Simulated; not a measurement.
# Carriers in SiGe ([001] superlattice of 3 + 3 atomic layers, cell built by hand)

Wanted: the gap, valleys, effective masses and constant-relaxation-time transport of SiGe ([001] superlattice of 3 + 3 atomic layers, cell built by hand).

Method: DFT r2SCAN, scalar-relativistic, plane waves, PAW; PAW set soft_1.

The structure was built from a prototype and need not be the compound's stable phase.

## Step 1: The structure

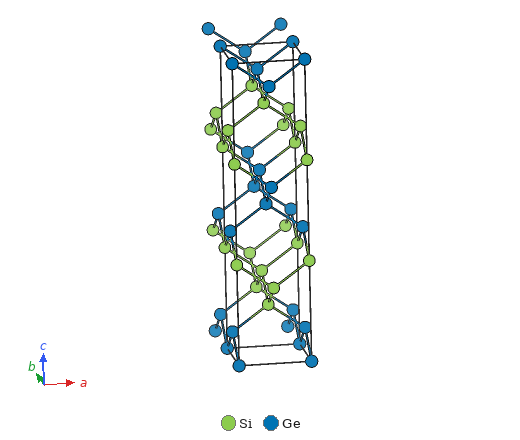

The cell as given, slightly off an axis (silicon green, germanium blue). 1×2×1 cells are drawn. This picture shows the conventional cell, with its axes. Some periodic images of atoms are drawn too.

## Step 2: A first look on a coarse mesh

A cheap first run: it tells metal from semiconductor and sets the mesh and the occupations of what follows.

The input, input.yaml:

```yaml
crystal:
  lattice:
    - [-1.96, 1.96, 8.31]
    - [1.96, -1.96, 8.31]
    - [1.96, 1.96, -8.31]
  atoms:
    - { symbol: Si, position: [0.666667, 0.666667, 0.0] }
    - { symbol: Si, position: [0.25, 0.75, 0.5] }
    - { symbol: Si, position: [0.333333, 0.333333, 0.0] }
    - { symbol: Ge, position: [0.916667, 0.416667, 0.5] }
    - { symbol: Ge, position: [0.0, 0.0, 0.0] }
    - { symbol: Ge, position: [0.583333, 0.083333, 0.5] }
kpoints:
  mp_grid: { grid: [6, 6, 6] }
hamiltonian:
  xc: r2scan
  pseudopotentials: { kind: paw, paw: { folder: soft_1 } }
scf:
  occupations: { method: gaussian, width: 0.1 }
output:
  forces: true
  stress: true
  eigenvalues: true
```

Run with:

```bash
$ dft run input.yaml --threads 4 --pin off --max-ram 10240MiB --backend cpu --events-out ev --progress --plain --runs-dir out
```

Numbers of over 12 decimals in the logs are rounded to 6 here.

The program printed:

```text
basis.fft_grid_basis auto: the FFT boxes are laid along the combinations [[1, 0, 1], [0, 1, 1], [0, 0, 1]] of the cell's own vectors, 3.920, 3.920 and 8.760 Å long. The dense box has 30×30×64 points. Along the cell's own vectors, as sized, it would have 64×64×64, 4.55 times as many. Of the 8 symmetry operations that the crystal satisfies within crystal.symmetry.tolerance (time reversal apart; of a slab, those that ke [...]
Engine: dft, x86_64-unknown-linux-gnu
Pseudopotentials: kind: paw
Pseudopotential: Si, paw, valence charge 4, recommended cutoff 500 eV (meta_gga), soft_1/Si.paw
Pseudopotential: Ge, paw, valence charge 14, recommended cutoff 500 eV (meta_gga), soft_1/Ge.paw
Functional definition: r2SCAN
  parameter k0 = 0.174
  parameter k1 = 0.065
  parameter a1 = 4.9479
  exchange = r2scan_x(k0 = k0, k1 = k1, a1 = a1)
  correlation = r2scan_c
Crystal: 6 atoms, lattice volume = 127.695 Å³
Basis set: ecut = 500 eV, 3223 PW (Γ), FFT grids on a1+a3, a2+a3, a3, exchange–correlation on 120×120×256 points (64 copies of the dense FFT grid, shifted against one another)
Bands: 33, of which v1, the nominal top of the filled ones, is band 27 counted from 1 (26 counted from 0)
Symmetry: 8 space group operations
Space group: I-4m2 (ITA 119), of the structure as read, at distance tolerance 5.0e-5 Å
k-points: 30 of 216 (time reversal used)
Non-local potential: Si, projectors of the file, l = 0: 2, l = 1: 2, l = 2: 1
Non-local potential: Ge, projectors of the file, l = 0: 2, l = 1: 2, l = 2: 3, l = 3: 1
PAW form: soft (Blöchl's): semilocal exchange-correlation on the pseudo side does not see the compensation charge
PAW frozen core: Si, regenerated for the run's functional (the file was generated under x = pbe(κ = 0.804, μ = 0.219515), c = pbe(β = 0.066725))
PAW frozen core: Ge, regenerated for the run's functional (the file was generated under x = pbe(κ = 0.804, μ = 0.219515), c = pbe(β = 0.066725))
PAW one-centre angular grid: Si, 302 points (default); XC on 160 Gauss nodes
PAW one-centre angular grid: Ge, 590 points (default); XC on 160 Gauss nodes
Initial density: superposition of atomic densities (chi_scale 0.1, normalization cell, long waves kept (reshape's long-wave potential 0.13 eV rms))
Initial wavefunctions: pseudopotential atomic-orbital guess
Functional: x = r2scan, c = r2scan; τ floored in thin density (d = 2e-4 eV/Å³)
SCF iter   1: F=—  HF=-14825.687417 eV  |F-HF|=—  |Δ(HF+E_count)|=         —  Δρ=4.23e-2  dr2=2.07e0  dr2_τ=2.61e-2  ethr=3.10e-3  ⟨swp⟩=7.4  Hψ=4637  notcnv=0
preconditioner: auto → Resta (q_TF=auto, 2.364 Å⁻¹)  ε∞=4.4  [insulator: Δε(μ)=0.774 eV  Ē_g=8.696 eV  σ=0.100 eV  W_gap=1.00  n_scr=26 (ndim 8)  ℏωp=16.1 eV  f_vac=0.000  D(μ)=0.00/eV (n_scr^D=0)  ε∞_Penn≈4.4]
SCF iter   2: F=—  HF=-14825.722896 eV  |F-HF|=—  |Δ(HF+E_count)|=   3.55e-2  Δρ=2.60e-2  dr2=7.56e-1  dr2_τ=2.19e-3  ethr=3.10e-3  ⟨swp⟩=2.6  Hψ=1385  notcnv=0  defer=46
SCF iter   3: F=—  HF=-14825.804143 eV  |F-HF|=—  |Δ(HF+E_count)|=   8.12e-2  Δρ=3.09e-3  dr2=2.01e-2  dr2_τ=2.44e-4  ethr=1.40e-3  ⟨swp⟩=3.2  Hψ=1258  notcnv=0  defer=16
automatic band count: iteration 3 solves 32 bands in place of 33: the levels show a gap, and the empty bands left out lie too high to hold charge; the band table lists the bands solved (type scf.n_extra_bands for more)
SCF iter   4: F=—  HF=-14825.805409 eV  |F-HF|=—  |Δ(HF+E_count)|=   1.27e-3  Δρ=1.47e-3  dr2=2.68e-3  dr2_τ=2.82e-5  ethr=3.73e-5  ⟨swp⟩=2.0  Hψ=1810  notcnv=0  defer=16
SCF iter   5: F=—  HF=-14825.804119 eV  |F-HF|=—  |Δ(HF+E_count)|=   1.29e-3  Δρ=7.37e-4  dr2=6.43e-4  dr2_τ=6.81e-6  ethr=4.96e-6  ⟨swp⟩=2.0  Hψ=1753  notcnv=0  defer=16
SCF iter   6: F=—  HF=-14825.804436 eV  |F-HF|=—  |Δ(HF+E_count)|=   3.16e-4  Δρ=1.44e-4  dr2=3.15e-5  dr2_τ=2.93e-7  ethr=1.19e-6  ⟨swp⟩=2.0  Hψ=1303  notcnv=0  defer=16
SCF iter   7: F=—  HF=-14825.804443 eV  |F-HF|=—  |Δ(HF+E_count)|=   7.53e-6  Δρ=2.42e-5  dr2=6.18e-7  dr2_τ=7.54e-9  ethr=5.84e-8  ⟨swp⟩=2.0  Hψ=1766  notcnv=0  defer=16
SCF iter   8: F=—  HF=-14825.804443 eV  |F-HF|=—  |Δ(HF+E_count)|=   9.92e-8  Δρ=1.04e-5  dr2=9.23e-8  dr2_τ=1.33e-9  ethr=1.85e-10  ⟨swp⟩=10.2  Hψ=4913  notcnv=0
SCF iter   9: F=-14825.804443 eV  HF=-14825.804443 eV  |F-HF|=6.50e-9  |Δ(HF+E_count)|=   4.44e-8  Δρ=2.81e-6  dr2=7.92e-9  dr2_τ=8.09e-11  ethr=1.71e-10  ⟨swp⟩=4.0  Hψ=3339  notcnv=0
SCF 1 converged in 9 iterations: F = -14825.804443 eV  dr2 = 7.92e-9
  greatest PAW one-centre occupation: 0.998 electrons in one spin orbital (limit 2), on the Ge atom at site 4 (counted from 0), in its partial waves of l = 2
SCF converged after 9 iterations
Free energy (F): -14825.804443 eV
Harris-Foulkes:  -14825.804443 eV  (|F-HF|=6.50e-9)
Internal energy: -14825.804443 eV  (E = F + TS)
E sigma→0 (E₀):  -14825.804443 eV
Fermi energy:    7.731941 eV
--- Per-component energies (eV) ---
  E_band       = -489.075448
  E_kinetic    = 399.773372
  E_local      = -8823.144541  (includes V_loc(G=0)·N_el)
  E_nonlocal   = 721.950561
  E_hartree    = 4234.343690
  E_xc         = -355.765315
  E_vxc        = -357.411342  (∫ρ·V_xc dr)
  E_paw        = -7635.012890  (= ΣΔE_a)
  E_vpaw       = -915.530286  (= ΣTr[D̂ρ^β])
  E_aug_tail   = 0.000030  (compensation charges beyond the density's cutoff)
  E_vtau       = 16.602001  (kinetic-family band-sum trace: ∫τ·v_τ [+ j·A + Jᵃ·Aᵃ] dr)
  E_ewald      = -3364.462770
  E_core_change = -3.486581  (= ΣΔE_core)
  E_smearing   = -0.000000  (= −TS)
  E_closure    = -0.000000  (closes the sum)
  Σ components = -14825.804443   (vs F -14825.804443, Δ=0.00e0)
--- Forces (eV/Å), atoms counted from 1 ---
  atom   1  Si    -0.00000000    -0.00000000     0.45321006
  atom   2  Si     0.00000000     0.00000000     0.00000000
  atom   3  Si    -0.00000000    -0.00000000    -0.45321006
  atom   4  Ge     0.00000000    -0.00000000    -0.52206864
  atom   5  Ge    -0.00000000    -0.00000000    -0.00000000
  atom   6  Ge     0.00000000    -0.00000000     0.52206864
  max |Σ_I F_I| component: 9.76e-19 eV/Å
--- Stress (GPa, compression-positive) ---
        0.496905       0.000000       0.000000
        0.000000       0.496905      -0.000000
        0.000000       0.000000       0.295985
  P = ⅓ Tr σ = 0.4299 GPa (4.299 kbar)
--- Band table (eV; the first three rows and the last of 30) ---
  k-point 0: bands = [... 23 lower, 4.7031, 7.3489, 7.3506, 7.3506, 8.2151, 8.2184, 9.2855, 9.6649, ... 1 higher]
  k-point 1: bands = [... 23 lower, 4.8513, 4.9403, 6.0328, 6.0348, 9.1728, 10.3617, 10.3885, 11.0111, ... 1 higher]
  k-point 2: bands = [... 23 lower, 4.6823, 4.6835, 4.9990, 4.9996, 8.2394, 9.0535, 9.1246, 9.7027, ... 1 higher]
  k-point 29: bands = [... 23 lower, 5.9400, 5.9400, 6.1179, 6.1179, 8.2326, 8.3256, 9.0251, 9.3967, ... 1 higher]
```

Run time: 19 s. Hardware: 4 threads of Intel Xeon at 2.50GHz (Skylake/Cascade Lake), shared host; peak memory 0.64 GiB.

Numbers from this step:

```
free energy                         : -14825.8044 eV
pressure                            : 0.4299 GPa
energy per atom                     : -2470.9674 eV
volume per atom                     : 21.28 Å³/atom
VBM k                               : 0, 0, 0
CBM k                               : 0.1667, 0.1667, -0.1667
gap on the ground-state mesh        : 0.7614 eV
direct gap on the ground-state mesh : 0.8646 eV
```

Force by atom:

```tsv
atom	x (eV/Å)	y (eV/Å)	z (eV/Å)	size
Si1	0.000	0.000	0.453	0.453
Si2	0.000	0.000	0.000	0.000
Si3	0.000	0.000	-0.453	0.453
Ge4	0.000	0.000	-0.522	0.522
Ge5	0.000	0.000	0.000	0.000
Ge6	0.000	0.000	0.522	0.522
```

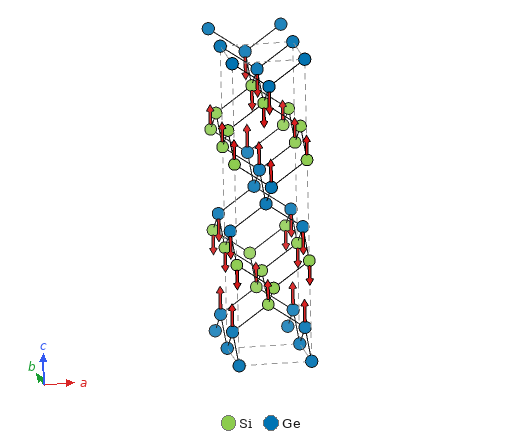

Force as arrows, the longest 0.522 eV/Å. 1×2×1 conventional cells are drawn. Some periodic images of atoms are drawn too.

The cell starts near rest (0.4 GPa), and the mesh shows a gap of 0.76 eV.

## Step 3: Relaxation

Gaps and masses hang on the geometry, which is therefore relaxed at this level first.

input.yaml, the sections that differ from step 2:

```yaml
kpoints:
  mp_grid: { grid: [8, 8, 8] }
scf:
  occupations: { method: gaussian, width: 0.02 }
output:
  forces: true
  stress: true
  eigenvalues: true
  write_density: true
  write_potential: true
  elf: true
  volumetric_format: npy
relax:
  adjacent_minimum: "off"
  f_tol: 0.005
  max_steps: 80
  cell: { stress_tol: 0.05 }
# crystal, hamiltonian: as in step 2
```

The program printed:

```text
[...]
Crystal: 6 atoms, lattice volume = 127.695 Å³
Basis set: ecut = 500 eV, 3223 PW (Γ), FFT grids on a1−a2, a2, a1+a3, exchange–correlation on 180×256×120 points (64 copies of the dense FFT grid, shifted against one another)
Bands: 33, of which v1, the nominal top of the filled ones, is band 27 counted from 1 (26 counted from 0)
Symmetry: 8 space group operations
[...]
k-points: 59 of 512 (time reversal used)
[...]
SCF iter   1: F=—  HF=-14825.710101 eV  |F-HF|=—  |Δ(HF+E_count)|=         —  Δρ=4.22e-2  dr2=2.06e0  dr2_τ=2.59e-2  ethr=3.10e-3  ⟨swp⟩=8.1  Hψ=9337  notcnv=0
[...]
SCF iter   9: F=-14825.826846 eV  HF=-14825.826846 eV  |F-HF|=5.67e-9  |Δ(HF+E_count)|=   3.59e-8  Δρ=2.73e-6  dr2=7.40e-9  dr2_τ=7.60e-11  ethr=1.63e-10  ⟨swp⟩=8.4  Hψ=13333  notcnv=0
SCF 1 converged in 9 iterations: F = -14825.826846 eV  dr2 = 7.40e-9
[...]
relax step   1: F+E_penalty+E_count = -14825.82684602 eV  Δ(F+E_penalty+E_count) = +0.000e0 eV  max|allowed force component| = 5.221e-1 eV/Å  Δτ_max = 0.0000 Å  P = +0.426 GPa  Ω = 127.695 Å³  (9 SCF iters, dr2 threshold 1.00e-7 eV, accepted)
Crystal: 6 atoms, lattice volume = 128.249 Å³
[...]
iter 1 solved again at ethr=3.18e-5 eV; its pass at ethr=3.10e-3 eV (dr2=1.71e-2 eV) is discarded
[...]
SCF iter   7: F=-14825.873968 eV  HF=-14825.873968 eV  |F-HF|=4.74e-8  |Δ(HF+E_count)|=   4.55e-7  Δρ=9.72e-6  dr2=1.01e-7  dr2_τ=5.70e-10  ethr=1.11e-9  ⟨swp⟩=11.4  Hψ=15532  notcnv=0
SCF 2 converged in 7 iterations: F = -14825.873968 eV  dr2 = 1.01e-7
relax step   2: F+E_penalty+E_count = -14825.87396791 eV  Δ(F+E_penalty+E_count) = -4.712e-2 eV  max|allowed force component| = 1.401e-1 eV/Å  Δτ_max = 0.0683 Å  P = +0.009 GPa  Ω = 128.249 Å³  energy of the carried Pulay correction = -7.536e-5 eV  (7 SCF iters, dr2 threshold 6.00e-7 eV, accepted)
Crystal: 6 atoms, lattice volume = 128.232 Å³
[...]
SCF iter   5: F=-14825.878011 eV  HF=-14825.878011 eV  |F-HF|=4.47e-8  |Δ(HF+E_count)|=   7.22e-8  Δρ=1.52e-5  dr2=2.92e-7  dr2_τ=2.47e-9  ethr=1.11e-9  ⟨swp⟩=11.1  Hψ=16526  notcnv=0
SCF 3 converged in 5 iterations: F = -14825.878011 eV  dr2 = 2.92e-7
relax step   3: F+E_penalty+E_count = -14825.87801079 eV  Δ(F+E_penalty+E_count) = -4.043e-3 eV  max|allowed force component| = 2.368e-3 eV/Å  Δτ_max = 0.0146 Å  P = +0.003 GPa  Ω = 128.232 Å³  energy of the carried Pulay correction = -7.294e-5 eV  (5 SCF iters, dr2 threshold 6.00e-7 eV, accepted)
[...]
SCF iter   1: F=—  HF=-14825.878079 eV  |F-HF|=—  |Δ(HF+E_count)|=         —  Δρ=1.53e-5  dr2=2.95e-7  dr2_τ=3.85e-9  ethr=5.38e-7  ⟨swp⟩=3.0  Hψ=14151  notcnv=0
eigensolver tolerance schedule: the retry pair's looser diagonalisation over-reported the residual by 983.10 of it (diagonalisation noise at 0.21 of the residual, at the tolerance the schedule requests for it); recorded, not acted on — ethr = c·dr2/N_el stays at c = 1.0e-1
[...]
SCF iter   2: F=—  HF=-14825.878086 eV  |F-HF|=—  |Δ(HF+E_count)|=   7.04e-6  Δρ=8.96e-6  dr2=1.13e-7  dr2_τ=7.40e-10  ethr=5.46e-10  ⟨swp⟩=2.8  Hψ=3707  notcnv=0
[...]
SCF iter   6: F=-14825.878086 eV  HF=-14825.878086 eV  |F-HF|=3.64e-12  |Δ(HF+E_count)|=  1.46e-11  Δρ=7.94e-8  dr2=8.04e-12  dr2_τ=1.50e-13  ethr=1.00e-12  ⟨swp⟩=6.6  Hψ=9535  notcnv=0
SCF 4 converged in 6 iterations: F = -14825.878086 eV  dr2 = 8.04e-12
relax step   4: F+E_penalty+E_count = -14825.87808615 eV  Δ(F+E_penalty+E_count) = -7.536e-5 eV  max|allowed force component| = 2.436e-3 eV/Å  Δτ_max = 0.0000 Å  P = +0.003 GPa  Ω = 128.232 Å³  stress off target by 3.97e-2 GPa  SCF on the basis re-selected at this cell (its energy is not comparable with the rows above)  (6 SCF iters)
basis re-selected at this cell: Δ(F+E_penalty+E_count) = -7.536e-5 eV, ΔP = +0.000 GPa vs the last step (what re-selecting the basis moved, of the pressure what is left beyond the Pulay correction that the steps carried, after the strain that the cell walked since its last selection, with what the two solves' SCF thresholds leave and, on support functions, any second-order correction that the steps lacked; it is no m [...]
SCF converged after 6 iterations
Free energy (F): -14825.878086 eV
[...]
Internal energy: -14825.878086 eV  (E = F + TS)
E sigma→0 (E₀):  -14825.878086 eV
Fermi energy:    7.651026 eV
[...]
--- Forces (eV/Å), atoms counted from 1 ---
  atom   1  Si    -0.00000000    -0.00000000    -0.00113676
  atom   2  Si     0.00000000     0.00000000    -0.00000000
  atom   3  Si    -0.00000000     0.00000000     0.00113676
  atom   4  Ge     0.00000000     0.00000000     0.00243649
  atom   5  Ge    -0.00000000    -0.00000000     0.00000000
  atom   6  Ge     0.00000000     0.00000000    -0.00243649
  max |Σ_I F_I| component: 2.08e-17 eV/Å
--- Stress (GPa, compression-positive) ---
       -0.015093       0.000000      -0.000000
        0.000000      -0.015093       0.000000
       -0.000000       0.000000       0.039671
  P = ⅓ Tr σ = 0.0032 GPa (0.032 kbar)
--- Band table (eV; the first three rows and the last of 59) ---
  k-point 0: bands = [... 23 lower, 4.7883, 7.2550, 7.3114, 7.3114, 8.0768, 8.1028, 9.2676, 9.6623, ... 2 higher]
  k-point 1: bands = [... 23 lower, 4.7409, 5.6100, 6.3996, 6.4258, 9.3489, 9.3830, 9.5107, 10.5519, ... 2 higher]
  k-point 2: bands = [... 23 lower, 5.0212, 5.0566, 5.2237, 5.2369, 8.5580, 9.7367, 9.9932, 10.8641, ... 2 higher]
  k-point 58: bands = [... 23 lower, 5.8428, 5.8428, 6.1408, 6.1408, 8.1117, 8.1618, 8.9892, 9.4802, ... 2 higher]
--- Relaxed structure (3 steps of the walk, 3 accepted, 1 SCFs on fresh bases) ---
  F+E_penalty+E_count = -14825.87808615 eV   max|allowed force component| = 2.436e-3 eV/Å   (the final SCF, on the basis selected at the relaxed cell)
  cell:  # Å, volume = 128.2316 Å³
    - [-1.962830, 1.962830, 8.320882]
    - [1.962830, -1.962830, 8.320882]
    - [1.962830, 1.962830, -8.320882]
  atoms:
    - { symbol: Si, position: [0.669712, 0.669712, 0] }
    - { symbol: Si, position: [0.25, 0.75, 0.5] }
    - { symbol: Si, position: [0.330288, 0.330288, 0] }
    - { symbol: Ge, position: [0.913434, 0.413434, 0.500000] }
    - { symbol: Ge, position: [-1.565634906116252e-19, -1.5656349061162416e-19, 0] }
    - { symbol: Ge, position: [0.586566, 0.086566, 0.5] }
```

It took 2.4 min on 4 threads; peak memory 0.9 GiB; 7.8 min of CPU time.

Step by step:

```tsv
step	energy less that of the first step (eV)	largest force component (eV/Å)	pressure (GPa)	volume (Å³)
1	0.0000	0.5221	0.43	127.69
2	-0.0471	0.1401	0.01	128.25
3	-0.0512	0.0024	0.00	128.23
4*	-0.0512	0.0024	0.00	128.23
```

Relaxation steps marked * repeat the geometry before them on a plane-wave basis chosen anew for their cell, so energy and pressure can jump there.

Forces are held to the 8 operations that the run works with; a distortion that breaks them can't arise in this run.

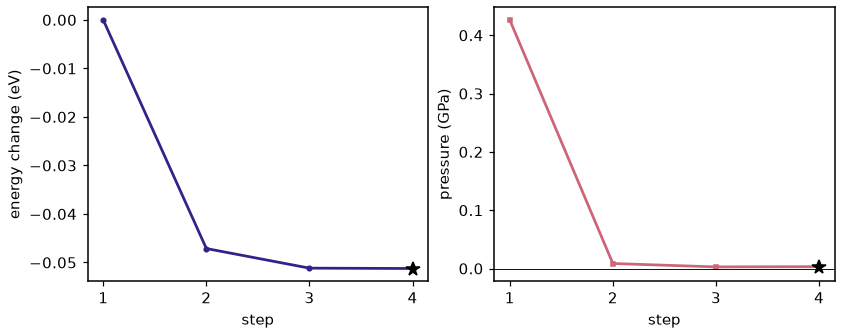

Energy and pressure along the relaxation. Stars mark steps on a basis chosen anew.

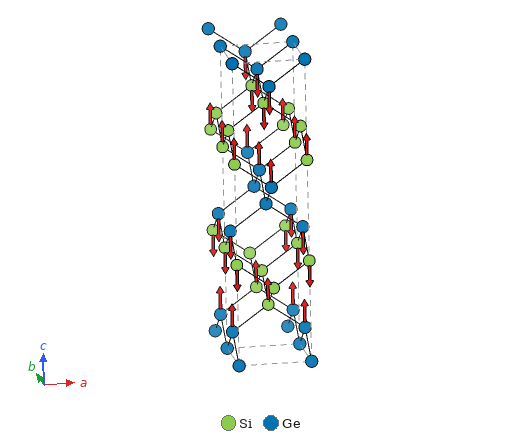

Displacements in the relaxation, exaggerated, measured against the changing cell; the longest in the cell stands for 0.05 Å. 1×2×1 conventional cells are drawn. Some periodic images of atoms are drawn too.

```tsv
conventional cell, symmetrised	before	after	change
a (Å)	3.920	3.926	+0.1 %
b (Å)	3.920	3.926	+0.1 %
c (Å)	16.620	16.642	+0.1 %
volume (Å³/atom)	21.28	21.37	+0.4 %
```

The atoms that moved most (Å, as changes of fractional coordinates times the final cell):

```tsv
atom	dx	dy	dz	length
Ge6	0.000	0.000	0.054	0.054
Ge4	0.000	0.000	-0.054	0.054
Si1	0.000	0.000	0.051	0.051
Si3	0.000	0.000	-0.051	0.051
```

Final coordinates:

```xyz
6
Lattice="-1.9628 1.9628 8.3209 1.9628 -1.9628 8.3209 1.9628 1.9628 -8.3209" Properties=species:S:1:pos:R:3 pbc="T T T"
Si    0.0000    0.0000   11.1452
Si    1.9628    0.0000    4.1604
Si    0.0000    0.0000    5.4966
Ge    0.0000    1.9628    6.8803
Ge    0.0000    0.0000    0.0000
Ge    0.0000    1.9628    1.4406
```

This step gave:

- free energy: -14825.8781 eV
- pressure: 0.003162 GPa
- energy per atom: -2470.9797 eV
- volume per atom: 21.37 Å³/atom
- CBM k: 0.25, 0.25, -0.25
- gap on the ground-state mesh: 0.6792 eV
- direct gap on the ground-state mesh: 0.7654 eV

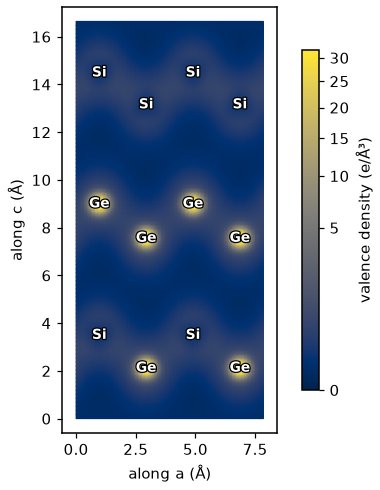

Valence density in the ac plane of the conventional cell at fractional y = 0.000, with atoms of Si and Ge within 0.2 Å of it. It is the smooth field of the valence electrons, not physical close to the nuclei. The map starts off the cell's origin, so that atoms lie inside it. The colour scale is stretched toward low values.

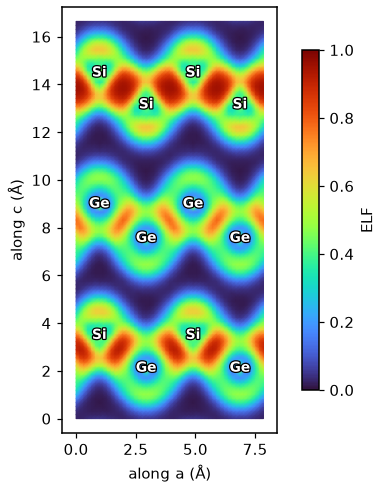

ELF in the ac plane of the conventional cell at fractional y = 0.000, with atoms of Si and Ge within 0.2 Å of it. It is the smooth field of the valence electrons, not physical close to the nuclei. The map starts off the cell's origin, so that atoms lie inside it.

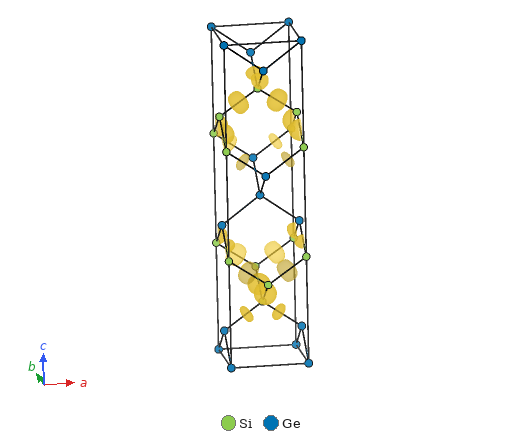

Surface of ELF = 0.85.

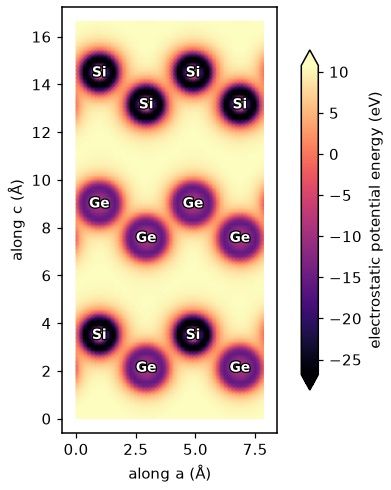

Electrostatic potential energy in the ac plane of the conventional cell at fractional y = 0.000, with atoms of Si and Ge within 0.2 Å of it. With pseudopotentials it is smooth inside the atoms' cores, unlike the true potential. The map starts off the cell's origin, so that atoms lie inside it.

(Part 1 of 3 ends here.)

[Launcher and loader lines and one remark on files are left out of these logs.]

[Logs are printed without paths, hosts, clocks, repeated set-up lines and the standing remarks that a program may print on its own settings, such as how far it seeks lower states.]

[Hosts, paths, dates, database ids (printed as entryN), source tags and the programs' standing remarks are cut or masked in the printed files.]
